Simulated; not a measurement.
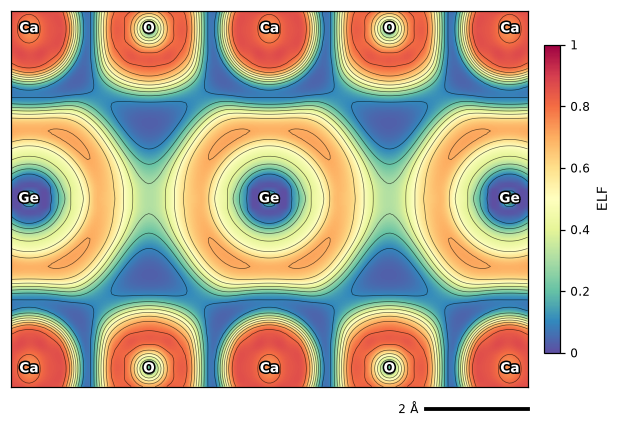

*Ca3GeO. ELF on the (101̄) plane of the conventional cell.*

Space group Pm-3m; started from the antiperovskite prototype.

Computed with DFT PBE, scalar-relativistic, plane waves, PAW.

**Interpret the plot.**

The section cuts through Ca, Ge and O sites. Ca–O (2.36 Å): the ELF peaks at about 0.85 in the valence shell of O, 0.7 Å from its nucleus, and drops to about 0.05 between the two atoms: no localised pair shows between them. Ca–Ge (3.34 Å): the ELF peaks at about 0.70 in the valence shell of Ge, 1.4 Å from its nucleus, and drops to about 0.10 between the two atoms. The features right at Ca lie inside the PAW spheres, where the map follows smoothed inner orbitals and isn't to be read closely.

**Metal or insulator at this level of theory?**

It is gapless in this calculation (a metal or semimetal).

The PBE single point behind this (5 atoms in its input) took 1.7 s on 8 threads of Arm Neoverse V1, with a peak memory of 0.42 GiB. The host was shared with other jobs. The program was a development build.
